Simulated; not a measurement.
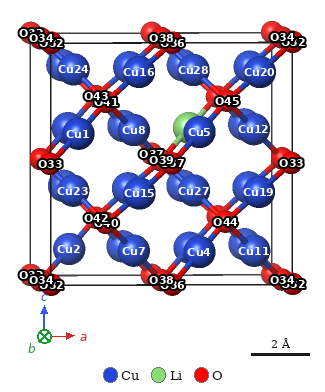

A defect cell of composition Cu30LiO16, before the relaxation. The picture is a ball-and-stick view of the cell of the calculation, seen from a free direction.

The calculation used DFT, PBEsol, PAW, plane waves.

Set-up: plane-wave cutoff 420 eV; k-point mesh 1 × 1 × 1; mesh shifted by (0.25, 0.25, 0.25); collinear spin; atoms relaxed in a fixed cell; force threshold 0.03 eV/Å; at most 80 steps.

```xyz
47
Lattice="8.4447 0.0000 0.0000 0.0000 8.4447 0.0000 0.0000 0.0000 8.4447" Properties=species:S:1:pos:R:3 pbc="T T T"
Cu    1.0554    1.0558    5.2432
Cu    1.0975    5.2992    1.0539
Cu    1.0466    5.2880    5.2680
Cu    5.2904    1.0684    1.0998
Cu    5.2933    1.0503    5.2883
Cu    5.3057    5.2932    1.0799
Cu    3.1730    3.1566    1.0718
Cu    3.1776    3.1825    5.2769
Cu    3.1432    7.4157    1.0520
Cu    3.1686    7.3616    5.2522
Cu    7.3845    3.1420    1.0551
Cu    7.3730    3.1572    5.2960
Cu    7.4063    7.3685    1.1128
Cu    7.3929    7.3488    5.2943
Cu    3.1926    1.0156    3.1529
Cu    3.1782    1.0576    7.3918
Cu    3.1499    5.2737    3.1618
Cu    3.1965    5.3004    7.3835
Cu    7.3753    1.1111    3.1895
Cu    7.4039    1.0473    7.3741
Cu    7.3664    5.2894    3.1803
Cu    7.4091    5.3037    7.3912
Cu    1.0532    3.1551    3.1708
Cu    1.0686    3.1629    7.4028
Cu    1.0915    7.3866    3.1693
Cu    1.0353    7.3895    7.3785
Cu    5.2793    3.1864    3.1615
Cu    5.2633    3.1629    7.3639
Cu    5.2351    7.3850    3.1588
Cu    5.2478    7.3855    7.3633
Li    5.2769    5.2737    5.2658
O     0.0200    0.0148    0.0209
O     8.4160    0.0446    4.2378
O     8.4437    4.2006    0.0045
O     0.0018    4.2096    4.2357
O     4.2520    8.4359    0.0097
O     4.2401    8.4275    4.2412
O     4.2205    4.2121    8.4443
O     4.2250    4.1724    4.1774
O     2.1070    2.0907    2.0878
O     2.1160    2.1085    6.3061
O     2.1143    6.3345    2.0980
O     2.1117    6.3260    6.3370
O     6.2862    2.1121    2.1139
O     6.3399    2.0885    6.3366
O     6.3780    6.3603    2.1298
O     6.3518    6.3255    6.3094
```

Where does the relaxation end?

Answer. Over 2 accepted moves (3 points after the start) the energy falls by 0.590 eV per cell of the calculation. Largest force component: 1.4 eV/Å at the start, 0.025 eV/Å at the end. 1 step only repeated the SCF at the same geometry. The largest moves, 0.13 Å, are those of Cu18 and Cu21. Cu21 goes roughly along [1 0 −1]. Largest moves by element: Cu 0.13 Å, O 0.11 Å, Li 0.04 Å. The cell doesn't change. Near-neighbour distances that change, for instance: Cu13–O46 1.763 → 1.850 Å, Li31–O39 1.872 → 1.785 Å, Cu4–O44 1.763 → 1.842 Å, Cu25–O33 1.901 → 1.833 Å. Bond angles that change, for instance: Cu12–O45–Cu28 108.1° → 114.0°, Cu9–O36–Cu16 107.3° → 112.8°, Cu8–O39–Cu27 112.9° → 107.6°.

After the run, drawn alike:

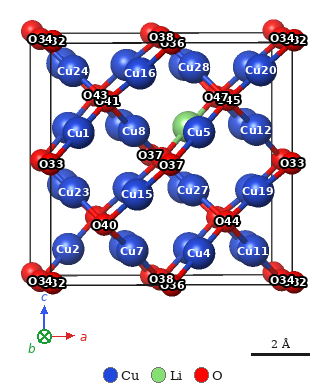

Limits of the set-up: the periodic images lie only 8.4 Å apart, so the values are limited by the cell's size.

Cost: the PBEsol relaxation behind this (47 atoms in its input) took 8.3 s (wall time) on one NVIDIA H100 GPU, with 4 threads of AMD EPYC 7R13. Command: `dft run in.yaml --threads 4 --pin off --max-ram 42750MiB --runs-dir r --events-out ev --progress --plain --backend cuda --devices 0, --max-vram 37GiB`. The host was shared, and the program was a development build.
